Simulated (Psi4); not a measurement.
# CHP: single-point calculation

System: CHP (methylidynephosphane), SMILES C#P.
Method: MP2/def2-TZVP, RHF (Psi4 1.11).

The geometry comes from this level: GFN2-xTB.

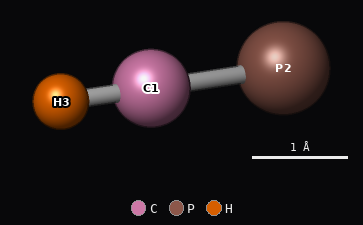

**Figure 1.** The structure (ball-and-stick view, seen at a tilt; atoms are numbered from 1 in the order of the input).

Key numbers

| quantity | value |
| --- | --- |
| outcome | converged |
| total energy | −379.443540 hartree |
| SCF energy | −379.147620 hartree |
| MP2 energy | −379.443540 hartree |
| correlation energy | −0.295920 hartree |
| basis functions | 74 |
| HOMO of the SCF reference | −10.38 eV |
| LUMO of the SCF reference | 2.00 eV |
| hardware | 1 thread of AMD EPYC (Zen 5), 16 GiB of memory available, shared host |
| wall time | 1.9 s |
| peak memory | 0.2 GiB |

The input (chp.inp)
```
memory 1600 mb

molecule system {
  C     -0.25908145     0.11308121    -0.12555340
  P      2.17171106    -0.96882479     1.08509964
  H     -1.91262961     0.85574358    -0.95954623
  units au
  symmetry c1
}

set puream true
set scf_type direct
set num_frozen_docc 6
set ints_tolerance 1e-08
set maxiter 60

energy_value, wavefunction = energy("mp2/def2-TZVP", return_wfn=True)
```

Run as:
```bash
psi4 -i chp.inp -o chp.out -n 1
```

Output
```
Psi4 1.11 release

   => Loading Basis Set <=

    Name: DEF2-TZVP
    Role: ORBITAL
    Keyword: BASIS

         ---------------------------------------------------------
                                   SCF
                              RHF Reference
                        1 Threads,   1525 MiB Core
         ---------------------------------------------------------

  ==> Geometry <==

    Molecular point group: c1
    Full point group: Cs

    Geometry (in Bohr), charge = 0, multiplicity = 1:

       Center              X                  Y                   Z               Mass
    ------------   -----------------  -----------------  -----------------  -----------------
         C            1.103687261956     1.683350042842     0.000000000000    12.000000000000
         P           -0.499393803165    -0.761048595150    -0.000000000000    30.973761998420
         H            2.206591013452     3.346153780113     0.000000000000     1.007825032230

  Running in c1 symmetry.

  Rotational constants: A = 695311.37737  B =      0.66536  C =      0.66536 [cm^-1]
  Rotational constants: A = 20844910689.84375  B =  19946.86069  C =  19946.84160 [MHz]
  Nuclear repulsion =   36.845191639399886

  Charge       = 0
  Multiplicity = 1
  Electrons    = 22
  Nalpha       = 11
  Nbeta        = 11

  ==> Algorithm <==

  SCF Algorithm Type is DIRECT.
  DIIS enabled.
  MOM disabled.
  Fractional occupation disabled.
  Guess Type is SAD.
  Energy threshold   = 1.00e-08
  Density threshold  = 1.00e-08
  Integral threshold = 1.00e-08

  ==> Primary Basis <==

  Basis Set: DEF2-TZVP
    Blend: DEF2-TZVP
    Number of shells: 28
    Number of basis functions: 74
    Number of Cartesian functions: 84
    Spherical Harmonics?: true
    Max angular momentum: 3

   => Loading Basis Set <=

    Name: (DEF2-TZVP AUX)
    Role: JKFIT
    Keyword: DF_BASIS_SCF

  Starting with a DF guess...

  ==> Integral Setup <==

  DFHelper Memory: AOs need 0.010 GiB; user supplied 1.118 GiB.
  SCF_SUBTYPE=INCORE selected. In-core MEM_DF algorithm will be used.
  Using in-core AOs.

  ==> MemDFJK: Density-Fitted J/K Matrices <==

    J tasked:                   Yes
    K tasked:                   Yes
    wK tasked:                   No
    Memory [MiB]:              1144
    Algorithm:                 Core
    Schwarz Cutoff:           1E-08
    Mask sparsity (%):       0.4383
    Fitting Condition:        1E-10

   => Auxiliary Basis Set <=

  Basis Set: (DEF2-TZVP AUX)
    Blend: DEF2-UNIVERSAL-JKFIT
    Number of shells: 69
    Number of basis functions: 221
    Number of Cartesian functions: 264
    Spherical Harmonics?: true
    Max angular momentum: 4

  Minimum eigenvalue in the overlap matrix is 6.6365908465E-04.
  Reciprocal condition number of the overlap matrix is 1.2798946894E-04.
    Using symmetric orthogonalization.

  ==> Pre-Iterations <==

  SCF Guess: Superposition of Atomic Densities via on-the-fly atomic UHF (no occupation information).

   -------------------------
    Irrep   Nso     Nmo
   -------------------------
     A         74      74
   -------------------------
    Total      74      74
   -------------------------

  ==> Iterations <==

                           Total Energy        Delta E     RMS |[F,P]|

   @DF-RHF iter SAD:  -378.38976066264973   -3.78390e+02   0.00000e+00
   @DF-RHF iter   1:  -379.09376813082758   -7.04007e-01   4.47250e-03 ADIIS/DIIS
   @DF-RHF iter   2:  -379.11353128756826   -1.97632e-02   3.31444e-03 ADIIS/DIIS
   @DF-RHF iter   3:  -379.14618474979204   -3.26535e-02   5.83532e-04 ADIIS/DIIS
   @DF-RHF iter   4:  -379.14743894185210   -1.25419e-03   1.74178e-04 ADIIS/DIIS
   @DF-RHF iter   5:  -379.14756938766686   -1.30446e-04   4.48562e-05 DIIS
   @DF-RHF iter   6:  -379.14757841683877   -9.02917e-06   9.52105e-06 DIIS
   @DF-RHF iter   7:  -379.14757909841194   -6.81573e-07   2.08301e-06 DIIS
   @DF-RHF iter   8:  -379.14757914720406   -4.87921e-08   3.55468e-07 DIIS
   @DF-RHF iter   9:  -379.14757914795803   -7.53971e-10   5.04244e-08 DIIS
   @DF-RHF iter  10:  -379.14757914797417   -1.61435e-11   8.21443e-09 DIIS

  DF guess converged.

  ==> DirectJK: Integral-Direct J/K Matrices <==

    J tasked:                  Yes
    K tasked:                  Yes
    wK tasked:                  No
    Integrals threads:           1
    Screening Type:           CSAM
    Screening Cutoff:        1E-08
    Incremental Fock:           No

   @RHF iter  11:  -379.14762037023019   -3.79148e+02   6.73594e-06 DIIS
   @RHF iter  12:  -379.14762045721625   -8.69861e-08   8.07924e-07 DIIS
   @RHF iter  13:  -379.14762045860351   -1.38726e-09   1.93476e-07 DIIS
   @RHF iter  14:  -379.14762045869998   -9.64633e-11   8.66013e-08 DIIS
   @RHF iter  15:  -379.14762045872510   -2.51248e-11   1.94498e-08 DIIS
   @RHF iter  16:  -379.14762045872664   -1.53477e-12   5.14844e-09 DIIS
  Energy and wave function converged.

  ==> Post-Iterations <==

    Orbital Energies [Eh]
    ---------------------

    Doubly Occupied:

       1A    -79.949435     2A    -11.277477     3A     -7.496169
       4A     -5.388595     5A     -5.387884     6A     -5.387884
       7A     -0.964419     8A     -0.734006     9A     -0.495552
      10A     -0.381412    11A     -0.381412

    Virtual:

      12A      0.073452    13A      0.073454    14A      0.175694
      15A      0.190102    16A      0.251519    17A      0.334854
      18A      0.334858    19A      0.371637    20A      0.432913
      21A      0.432915    22A      0.449007    23A      0.449007
      24A      0.525260    25A      0.579345    26A      0.579353
      27A      0.685273    28A      0.738909    29A      0.917085
      30A      0.917085    31A      1.039681    32A      1.108575
      33A      1.108587    34A      1.175254    35A      1.502465
      36A      1.502465    37A      1.525548    38A      1.525558
      39A      1.587089    40A      1.587089    41A      1.621207
      42A      1.702527    43A      1.702527    44A      1.712377
      45A      1.726749    46A      1.726750    47A      1.798300
      48A      1.798302    49A      1.987064    50A      2.004822
      51A      2.004968    52A      2.195336    53A      2.427037
      54A      2.579228    55A      2.579261    56A      2.871193
      57A      2.997834    58A      2.997834    59A      3.183384
      60A      3.183384    61A      3.256756    62A      3.358351
      63A      3.358351    64A      3.445509    65A      3.445526
      66A      3.926051    67A      3.926057    68A      4.125817
      69A      5.168905    70A      7.889366    71A      7.889369
      72A      8.401342    73A     15.955798    74A     22.953879

    Final Occupation by Irrep:
              A
    DOCC [    11 ]
    NA   [    11 ]
    NB   [    11 ]

  @RHF Final Energy:  -379.14762045872664

   => Energetics <=

    Nuclear Repulsion Energy =             36.8451916393998857
    One-Electron Energy =                -596.2971343410957843
    Two-Electron Energy =                 180.3043222429692491
    Total Energy =                       -379.1476204587266352

Computation Completed

Properties will be evaluated at   0.000000,   0.000000,   0.000000 [a0]

Properties computed using the SCF density matrix

 Multipole Moments:

 ------------------------------------------------------------------------------------
     Multipole            Electronic (a.u.)      Nuclear  (a.u.)        Total (a.u.)
 ------------------------------------------------------------------------------------

 L = 1.  Multiply by 2.5417464519 to convert [e a0] to [Debye]
 Dipole X            :         -1.2569408            1.3378075            0.0808668
 Dipole Y            :         -1.9126498            2.0305251            0.1178753
 Dipole Z            :         -0.0000000            0.0000000           -0.0000000
 Magnitude           :                                                    0.1429476

 ------------------------------------------------------------------------------------

	total time  =          1 seconds =       0.02 minutes

  //>>>>>>>>>>>>>>>>>>>>>>>>>>>>>>>>>>>//
  //               DFMP2               //
  //<<<<<<<<<<<<<<<<<<<<<<<<<<<<<<<<<<<//

   => Loading Basis Set <=

    Name: (DEF2-TZVP AUX)
    Role: RIFIT
    Keyword: DF_BASIS_MP2

	 --------------------------------------------------------
	                          DF-MP2
	      2nd-Order Density-Fitted Moller-Plesset Theory
	              RMP2 Wavefunction,   1 Threads

	 --------------------------------------------------------

   => Auxiliary Basis Set <=

  Basis Set: (DEF2-TZVP AUX)
    Blend: DEF2-TZVP-RI
    Number of shells: 58
    Number of basis functions: 204
    Number of Cartesian functions: 257
    Spherical Harmonics?: true
    Max angular momentum: 4

	 --------------------------------------------------------
	                 NBF =    74, NAUX =   204
	 --------------------------------------------------------
	   CLASS    FOCC     OCC    AOCC    AVIR     VIR    FVIR
	   PAIRS       6      11       5      63      63       0
	 --------------------------------------------------------

	-----------------------------------------------------------
	 ==================> DF-MP2 Energies <====================
	-----------------------------------------------------------
	 Reference Energy          =    -379.1476204587266352 [Eh]
	 Singles Energy            =      -0.0000000000000000 [Eh]
	 Same-Spin Energy          =      -0.0709291200180581 [Eh]
	 Opposite-Spin Energy      =      -0.2249904666069288 [Eh]
	 Correlation Energy        =      -0.2959195866249869 [Eh]
	 Total Energy              =    -379.4435400453515967 [Eh]
	-----------------------------------------------------------
	 ================> DF-SCS-MP2 Energies <==================
	-----------------------------------------------------------
	 SCS Same-Spin Scale       =       0.3333333333333333 [-]
	 SCS Opposite-Spin Scale   =       1.2000000000000000 [-]
	 SCS Same-Spin Energy      =      -0.0236430400060194 [Eh]
	 SCS Opposite-Spin Energy  =      -0.2699885599283146 [Eh]
	 SCS Correlation Energy    =      -0.2936315999343340 [Eh]
	 SCS Total Energy          =    -379.4412520586609503 [Eh]
	-----------------------------------------------------------

	total time  =          0 seconds =       0.00 minutes

    Psi4 run time: 0:00:01.28
```

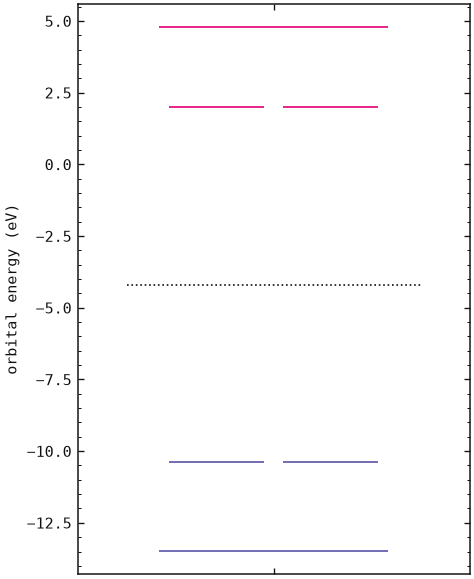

**Figure 2.** Orbital energies near the frontier (SCF reference); the dotted line parts filled from empty levels, and levels within 0.02 eV of each other stand side by side. Highest filled −10.38 eV, lowest empty 2.00 eV, 12.38 eV apart.
